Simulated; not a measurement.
**Mo: single-point calculation**

The run: single-point calculation of Mo (1 atom in the cell). Method and program: DFT, PBE, PAW with the program's default frozen-core files, scalar-relativistic, no spin polarisation.

Its volume is 0.42 times that of the source entry. It belongs to a series of runs on one base structure; here: volume scaled by 0.419, to set the pressure.

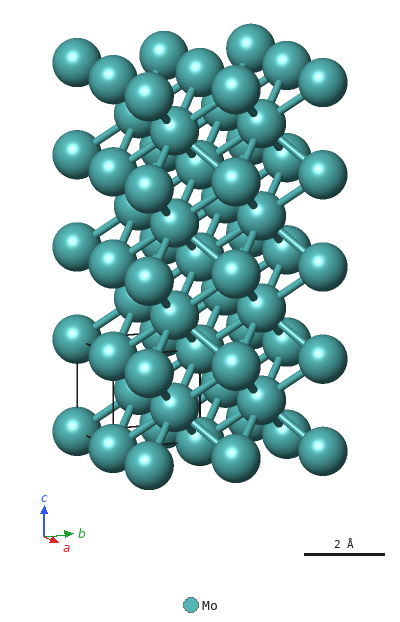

*The input geometry (ball-and-stick view of the cell 2 times as large as that of the calculation, set on its symmetry axes, repeated 2 × 2 × 4, seen slightly off an axis).*

Near neighbours in the crystal (not all of them lie inside the picture): Mo has 8 Mo at 2.05 Å.

### Input
```yaml
crystal:
  lattice:
    - [-1.182696929, 1.182696929, 1.182696929]
    - [1.182696929, -1.182696929, 1.182696929]
    - [1.182696929, 1.182696929, -1.182696929]
  atoms:
    - { symbol: Mo, position: [0.0, 0.0, 0.0] }
kpoints:
  mp_grid: { grid: [23, 23, 23] }
scf:
  occupations: { method: fermi_dirac, width: 0.1 }
hamiltonian:
  xc: pbe
  pseudopotentials: { kind: paw }
output:
  forces: true
  stress: true
  eigenvalues: true
```

Command:
```bash
dft run input.yaml --threads 1 --pin off --max-ram 3584MiB --backend cpu --events-out ev --progress --plain --runs-dir out
```

### What the program printed
```
Engine: dft, x86_64-unknown-linux-gnu
Pseudopotentials: kind: paw
Pseudopotential: Mo, paw, valence charge 14, recommended cutoff 420 eV (normal), Mo.paw
Functional definition: PBE
  parameter kappa = 0.804
  parameter beta = 0.06672455060314922
  exchange = pbe_x(kappa = kappa, mu = beta*pi^2/3)
  correlation = pbe_c(beta = beta)
Crystal: 1 atoms, lattice volume = 6.617 Å³
Basis set: ecut = 420 eV, 135 PW (Γ), exchange–correlation on 30×30×30 points (8 copies of the dense FFT grid, shifted against one another)
Bands: 11, of which v1, the nominal top of the filled ones, is band 7 counted from 1 (6 counted from 0)
Symmetry: 48 space group operations
Space group: Im-3m (ITA 229), of the structure as read, at distance tolerance 1.9e-5 Å
k-points: 364 of 12167
Non-local potential: Mo, projectors of the file, l = 0: 3, l = 1: 2, l = 2: 2, l = 3: 1
PAW form: soft (Blöchl's): semilocal exchange-correlation on the pseudo side does not see the compensation charge
PAW one-centre angular grid: Mo, 590 points (default); XC on 64 Gauss nodes
Initial density: superposition of atomic densities (neutral atoms: chi_scale 0, normalization atom), corrected by the library's trained network
Initial wavefunctions: pseudopotential atomic-orbital guess
Functional: x = pbe(κ = 0.804, μ = 0.2195149727645171), c = pbe(β = 0.06672455060314922)
SCF iter   1: F=—  HF=-4944.986555 eV  |F-HF|=—  |Δ(HF+E_count)|=         —  Δρ=6.44e-1  dr2=1.44e1  ethr=1.77e-3  ⟨swp⟩=5.3  Hψ=26121  notcnv=0
preconditioner: auto → none  [metal: Δε(μ)=0.011 eV  Ē_g=34.161 eV  σ=0.100 eV  W_gap=0.03  n_scr=0 (ndim 8)  ℏωp=50.0 eV  f_vac=0.000  D(μ)=0.75/eV (n_scr^D=12)]
SCF iter   2: F=—  HF=-4939.301929 eV  |F-HF|=—  |Δ(HF+E_count)|=    5.68e0  Δρ=2.42e-1  dr2=1.42e0  ethr=1.77e-3  ⟨swp⟩=3.5  Hψ=12990  notcnv=0  defer=19
SCF iter   3: F=—  HF=-4938.969167 eV  |F-HF|=—  |Δ(HF+E_count)|=   3.33e-1  Δρ=4.95e-2  dr2=3.98e-2  ethr=1.77e-3  ⟨swp⟩=2.7  Hψ=8714  notcnv=0  defer=19
SCF iter   4: F=—  HF=-4938.973043 eV  |F-HF|=—  |Δ(HF+E_count)|=   3.88e-3  Δρ=2.36e-3  dr2=6.37e-5  ethr=2.84e-4  ⟨swp⟩=1.0  Hψ=4580  notcnv=0  defer=19
SCF iter   5: F=—  HF=-4938.973095 eV  |F-HF|=—  |Δ(HF+E_count)|=   5.21e-5  Δρ=2.70e-4  dr2=1.27e-6  ethr=4.55e-7  ⟨swp⟩=2.4  Hψ=6349  notcnv=0  defer=19
SCF iter   6: F=-4938.973095 eV  HF=-4938.973095 eV  |F-HF|=2.97e-9  |Δ(HF+E_count)|=   4.31e-7  Δρ=1.75e-5  dr2=6.68e-9  ethr=7.14e-10  ⟨swp⟩=6.2  Hψ=22050  notcnv=0
SCF 1 converged in 6 iterations: F = -4938.973095 eV  dr2 = 6.68e-9
  greatest PAW one-centre occupation: 1.027 electrons in one spin orbital (limit 2), on the Mo atom at site 0 (counted from 0), in its partial waves of l = 1
```

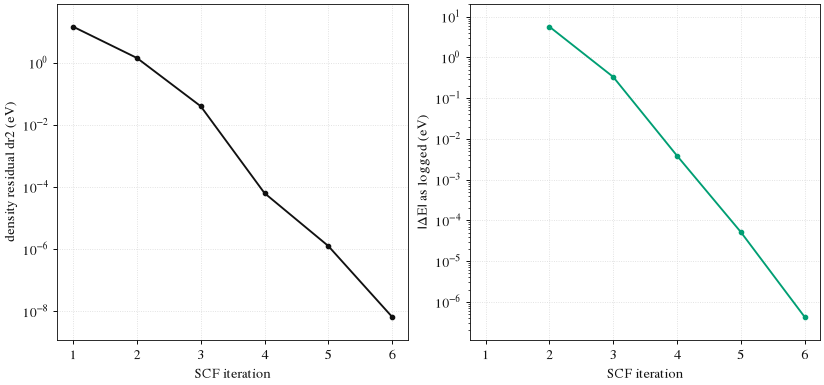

*Convergence of the self-consistent field: density residual dr2 and size of the energy change against the SCF iteration.*

The residual falls at every step.

```
SCF converged after 6 iterations
Free energy (F): -4938.973095 eV
Harris-Foulkes:  -4938.973095 eV  (|F-HF|=2.97e-9)
Internal energy: -4938.951178 eV  (E = F + TS)
E sigma→0 (E₀):  -4938.962136 eV
Entropy (-TS):   -0.021917 eV (-21.917 meV/atom)
Fermi energy:    53.072252 eV
--- Per-component energies (eV) ---
  E_band       = 342.045898
  E_kinetic    = 513.316587
  E_local      = -142.577605  (includes V_loc(G=0)·N_el)
  E_nonlocal   = 167.125791
  E_hartree    = 108.789649
  E_xc         = -199.786493
  E_vxc        = -251.120747  (∫ρ·V_xc dr)
  E_paw        = -3214.696667  (= ΣΔE_a)
  E_vpaw       = -162.278515  (= ΣTr[D̂ρ^β])
  E_aug_tail   = 0.000050  (compensation charges beyond the density's cutoff)
  E_ewald      = -2171.122491
  E_smearing   = -0.021917  (= −TS)
  E_closure    = -0.000000  (closes the sum)
  Σ components = -4938.973095   (vs F -4938.973095, Δ=0.00e0)
--- Forces (eV/Å), atoms counted from 1 ---
  atom   1  Mo     0.00000000     0.00000000    -0.00000000
  max |Σ_I F_I| component: 3.80e-32 eV/Å
--- Stress (GPa, compression-positive) ---
     1193.444322       0.000000      -0.000000
       -0.000000    1193.444322      -0.000000
       -0.000000       0.000000    1193.444322
  P = ⅓ Tr σ = 1193.4443 GPa (11934.443 kbar)
--- Band table (eV; the first three rows and the last of 364) ---
  k-point 0: bands = ["-14.8449", "20.4991", "20.4991", "20.4991", "47.2606", "47.2606", "47.2606", "48.3467", "54.6090", "54.6090", "65.4819"]
  k-point 1: bands = ["-14.7804", "20.2159", "20.4049", "20.4890", "47.0860", "47.2268", "47.5191", "48.6151", "54.1972", "54.5638", "65.7460"]
  k-point 2: bands = ["-14.5887", "19.4114", "20.1363", "20.4594", "46.6041", "46.9434", "48.2792", "49.5031", "53.3753", "54.4589", "66.4915"]
  k-point 363: bands = ["-7.0868", "12.1792", "12.2356", "12.2356", "35.4178", "35.5433", "63.1127", "63.1127", "63.3084", "72.0643", "72.6703"]
```

### Key numbers

| quantity | value |
| --- | --- |
| outcome | converged |
| space group (tolerance 0.01 Å) | Im-3m (229) |
| electrons treated | 14 |
| free energy | −4938.9731 eV |
| Fermi energy | 53.072 eV |
| pressure | 1193.44 GPa |
| largest force (length of the vector) | under 0.001 eV/Å |
| hardware | 1 thread of Intel Xeon (Granite Rapids), 64 GiB of memory available, shared host |
| wall time | 1.2 s |
| peak memory | 0.32 GiB |

### Remarks

The cell is under a pressure of 1193 GPa at this level, so it is not at its equilibrium volume.
